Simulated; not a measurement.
**LuBi: field-gradient calculation**

The run: field-gradient calculation of LuBi (Fm-3m, 2 atoms in the cell). Method and program: DFT, PBE, PAW with the program's default frozen-core files, scalar-relativistic, no spin polarisation.

It belongs to a series of runs on one base structure; here: PAW files. Figures and captions count atoms from 1; the log counts them from 0 in places.

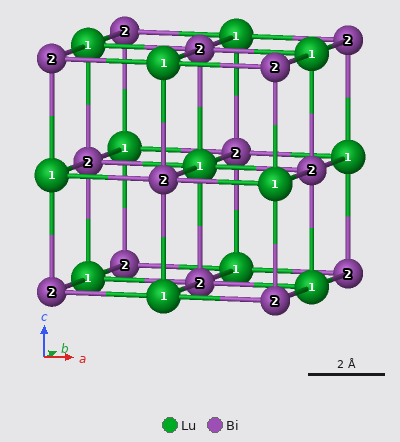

*The input geometry (ball-and-stick view of the cell 4 times as large as that of the calculation, set on its symmetry axes, seen slightly off an axis; atoms are numbered from 1 in the order of the input).*

Near neighbours in the crystal (not all of them lie inside the picture): Lu has 6 Bi at 3.12 Å; Bi has 6 Lu at 3.12 Å.

**Input**
```yaml
crystal:
  lattice:
    - [0.0, 3.1181791826, 3.1181791826]
    - [3.1181791826, 0.0, 3.1181791826]
    - [3.1181791826, 3.1181791826, 0.0]
  atoms:
    - { symbol: Lu, position: [0.5, 0.5, 0.5] }
    - { symbol: Bi, position: [0.0, 0.0, 0.0] }
kpoints:
  mp_grid: { grid: [12, 12, 12] }
scf:
  occupations: { method: fermi_dirac, width: 0.05 }
hamiltonian:
  xc: pbe
  pseudopotentials: { kind: paw }
output:
  forces: true
  stress: true
  eigenvalues: true
  efg: { contact_densities: true }
  populations: true
```

Launch command:
```bash
dft run input.yaml --threads 2 --pin off --max-ram 5120MiB --backend cpu --events-out ev --progress --plain --runs-dir out
```

**The program's output**
```
Lu: projections on atomic orbitals take those of the free atom [Kr 4d10] 4f14 5s2 5p6 5d1 6s2, of charge +0.00 (hamiltonian.pseudopotentials.projection_atoms); the dataset's partial waves leave at most 5.1e-5 of an orbital's norm unspanned inside its sphere
Lu, Bi: output.efg is read without spin–orbit coupling, which moves field gradients at and beside such atoms by some per cent and up to a factor of two; PAW files take it under magnetization.noncollinear and magnetization.spin_orbit
Engine: dft, aarch64-unknown-linux-gnu
Pseudopotentials: kind: paw
Pseudopotential: Lu, paw, valence charge 25, recommended cutoff 420 eV (normal), Lu.paw
Pseudopotential: Bi, paw, valence charge 15, recommended cutoff 420 eV (normal), Bi.paw
Functional definition: PBE
  parameter kappa = 0.804
  parameter beta = 0.06672455060314922
  exchange = pbe_x(kappa = kappa, mu = beta*pi^2/3)
  correlation = pbe_c(beta = beta)
Crystal: 2 atoms, lattice volume = 60.636 Å³
Basis set: ecut = 420 eV, 1243 PW (Γ), exchange–correlation on 60×60×60 points (8 copies of the dense FFT grid, shifted against one another)
Bands: 24, of which v1, the nominal top of the filled ones, is band 20 counted from 1 (19 counted from 0)
Symmetry: 48 space group operations
Space group: Fm-3m (ITA 225), of the structure as read, at distance tolerance 3.9e-5 Å
k-points: 72 of 1728
Non-local potential: Lu, projectors of the file, l = 0: 3, l = 1: 2, l = 2: 2, l = 3: 3
Non-local potential: Bi, projectors of the file, l = 0: 2, l = 1: 2, l = 2: 2, l = 3: 2
PAW form: soft (Blöchl's): semilocal exchange-correlation on the pseudo side does not see the compensation charge
PAW one-centre angular grid: Lu, 590 points (default); XC on 64 Gauss nodes
PAW one-centre angular grid: Bi, 590 points (default); XC on 64 Gauss nodes
Initial density: superposition of atomic densities (neutral atoms: chi_scale 0, normalization atom), corrected by the library's trained network
Initial wavefunctions: pseudopotential atomic-orbital guess
Functional: x = pbe(κ = 0.804, μ = 0.2195149727645171), c = pbe(β = 0.06672455060314922)
SCF iter   1: F=—  HF=-27130.409946 eV  |F-HF|=—  |Δ(HF+E_count)|=         —  Δρ=1.27e-3  dr2=1.05e-3  ethr=1.77e-3  ⟨swp⟩=5.2  Hψ=8305  notcnv=0
preconditioner: auto → none  [insulator: Δε(μ)=0.150 eV  Ē_g=15.705 eV  σ=0.050 eV  W_gap=0.56  n_scr=14 (ndim 8)  ℏωp=29.4 eV  f_vac=0.000  D(μ)=0.21/eV (n_scr^D=0)  ε∞_Penn≈4.5]
SCF iter   2: F=—  HF=-27130.406952 eV  |F-HF|=—  |Δ(HF+E_count)|=   2.99e-3  Δρ=5.59e-4  dr2=1.53e-4  ethr=2.62e-6  ⟨swp⟩=3.3  Hψ=5123  notcnv=0
SCF iter   3: F=—  HF=-27130.407021 eV  |F-HF|=—  |Δ(HF+E_count)|=   6.89e-5  Δρ=3.92e-4  dr2=5.58e-5  ethr=3.84e-7  ⟨swp⟩=3.0  Hψ=3813  notcnv=0
SCF iter   4: F=—  HF=-27130.407005 eV  |F-HF|=—  |Δ(HF+E_count)|=   1.64e-5  Δρ=1.21e-4  dr2=5.19e-6  ethr=1.39e-7  ⟨swp⟩=2.4  Hψ=3404  notcnv=0
SCF iter   5: F=—  HF=-27130.407008 eV  |F-HF|=—  |Δ(HF+E_count)|=   2.97e-6  Δρ=4.24e-5  dr2=9.66e-7  ethr=1.30e-8  ⟨swp⟩=2.3  Hψ=3204  notcnv=0
SCF iter   6: F=—  HF=-27130.407008 eV  |F-HF|=—  |Δ(HF+E_count)|=   3.66e-7  Δρ=7.49e-6  dr2=1.35e-8  ethr=2.50e-10  ⟨swp⟩=7.6  Hψ=12669  notcnv=0
SCF iter   7: F=-27130.407008 eV  HF=-27130.407008 eV  |F-HF|=4.85e-9  |Δ(HF+E_count)|=   5.62e-8  Δρ=9.49e-7  dr2=4.45e-10  ethr=3.39e-11  ⟨swp⟩=6.4  Hψ=8543  notcnv=0
SCF 1 converged in 7 iterations: F = -27130.407008 eV  dr2 = 4.45e-10
  greatest PAW one-centre occupation: 0.998 electrons in one spin orbital (limit 2), on the Lu atom at site 0 (counted from 0), in its partial waves of l = 0
```

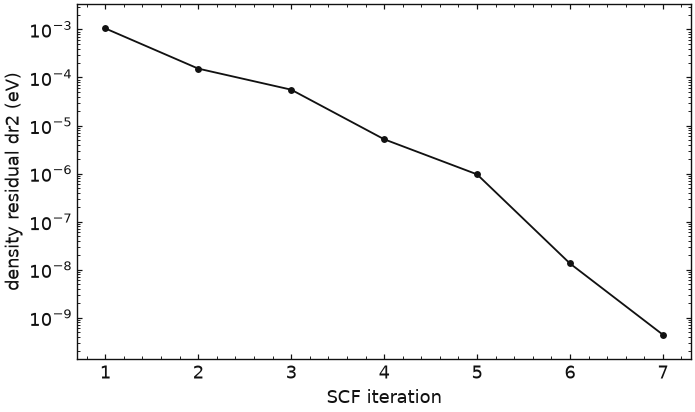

*Convergence of the self-consistent field: density residual dr2 against the SCF iteration.*

The residual falls at every step.

```
SCF converged after 7 iterations
Free energy (F): -27130.407008 eV
Harris-Foulkes:  -27130.407008 eV  (|F-HF|=4.85e-9)
Internal energy: -27130.405216 eV  (E = F + TS)
E sigma→0 (E₀):  -27130.406112 eV
Entropy (-TS):   -0.001792 eV (-0.896 meV/atom)
Fermi energy:    12.533941 eV
--- Per-component energies (eV) ---
  E_band       = -114.685479
  E_kinetic    = 721.516292
  E_local      = -8637.490832  (includes V_loc(G=0)·N_el)
  E_nonlocal   = 1133.630528
  E_hartree    = 3501.226005
  E_xc         = -368.818821
  E_vxc        = -402.060957  (∫ρ·V_xc dr)
  E_paw        = -18037.695808  (= ΣΔE_a)
  E_vpaw       = 67.266658  (= ΣTr[D̂ρ^β])
  E_aug_tail   = -0.000403  (compensation charges beyond the density's cutoff)
  E_ewald      = -5442.772176
  E_smearing   = -0.001792  (= −TS)
  E_closure    = 0.000000  (closes the sum)
  Σ components = -27130.407008   (vs F -27130.407008, Δ=0.00e0)
--- Forces (eV/Å), atoms counted from 1 ---
  atom   1  Lu     0.00000000    -0.00000000    -0.00000000
  atom   2  Bi    -0.00000000     0.00000000    -0.00000000
  max |Σ_I F_I| component: 1.39e-28 eV/Å
--- Stress (GPa, compression-positive) ---
       -0.011731      -0.000000       0.000000
       -0.000000      -0.011731      -0.000000
        0.000000      -0.000000      -0.011731
  P = ⅓ Tr σ = -0.0117 GPa (-0.117 kbar)
--- PAW observables at the nuclei: V_zz in 10²¹ V/m², potentials from the cell's mean, atoms counted from 1 ---
  atom   1  Lu V_zz =    -0.000000   η = 0.0000   by run symmetry: forbidden
            electrostatic potential = -13868.617464 V   contact ρ = 6964848.875602 e/Å³
  atom   2  Bi V_zz =    -0.000000   η = 0.0000   by run symmetry: forbidden
            electrostatic potential = -17833.309766 V   contact ρ = 17905948.211116 e/Å³
--- Band table (eV; the first three rows and the last of 72) ---
  k-point 0: bands = ["-44.4473", "-15.1010", "-15.1010", "-15.1010", "-9.6208", "-9.6208", "-9.5645", "-9.5645", "-9.5645", "0.9377", "6.8026", "6.8026", "6.8026", "6.8082", "6.8321", "6.8321", "6.8321", "13.3554", "13.3554", "13.3554", "13.6822", "13.6822", "13.6822", "14.3837"]
  k-point 1: bands = ["-44.4472", "-15.1041", "-15.1022", "-15.1022", "-9.6186", "-9.6186", "-9.5640", "-9.5637", "-9.5637", "1.0020", "6.8024", "6.8044", "6.8044", "6.8089", "6.8313", "6.8313", "6.8322", "12.2021", "12.8083", "12.8083", "13.8330", "13.8464", "13.8464", "14.9974"]
  k-point 2: bands = ["-44.4471", "-15.1126", "-15.1052", "-15.1052", "-9.6127", "-9.6127", "-9.5626", "-9.5616", "-9.5616", "1.1867", "6.8021", "6.8092", "6.8092", "6.8108", "6.8290", "6.8290", "6.8323", "10.8462", "12.1076", "12.1076", "13.8618", "14.0713", "14.0713", "15.9844"]
  k-point 71: bands = ["-44.4463", "-15.1266", "-15.1266", "-15.1256", "-9.6199", "-9.5948", "-9.5569", "-9.5569", "-9.5438", "2.1842", "6.8122", "6.8174", "6.8174", "6.8222", "6.8245", "6.8245", "6.8386", "9.7745", "9.7745", "9.8109", "14.6527", "14.8388", "14.8388", "16.0573"]
--- Löwdin populations: 2 sites ---
  site symbol       q [e]
     0     Lu     24.5174
     1     Bi     15.4244
  spilling = 0.001456 (of n_electrons = 40.000000)
```

**File populations.tsv**
```
# site	symbol	l	j	q
# orbitals = lowdin
# n_electrons = 40.000000
# spilling = 0.001456
# projection_atom_Lu: [Kr 4d10] 4f14 5s2 5p6 5d1 6s2
0	Lu	0_5S	-	1.988357
0	Lu	0_6S	-	0.508101
0	Lu	1_5P	-	5.991092
0	Lu	2_5D	-	2.033422
0	Lu	3_4F	-	13.996380
1	Bi	0_6S	-	1.635180
1	Bi	1_6P	-	3.803443
1	Bi	2_5D	-	9.985797
```

**Summary**

| quantity | value |
| --- | --- |
| outcome | converged |
| space group (tolerance 0.01 Å) | Fm-3m (225) |
| electrons treated | 40 |
| free energy | −27130.4070 eV |
| Fermi energy | 12.534 eV |
| pressure | −0.01 GPa |
| field gradient V_zz (10²¹ V/m²) | zero at all sites |
| largest force (length of the vector) | under 0.001 eV/Å |
| hardware | 2 threads of Arm Neoverse V2, 24 GiB of memory available, shared host |
| wall time | 5.2 s (CPU time 10 s) |
| peak memory | 0.5 GiB |

**Remarks**

The program warns: the field gradients leave out spin–orbit coupling. Spin–orbit coupling is left out, which matters for Bi.
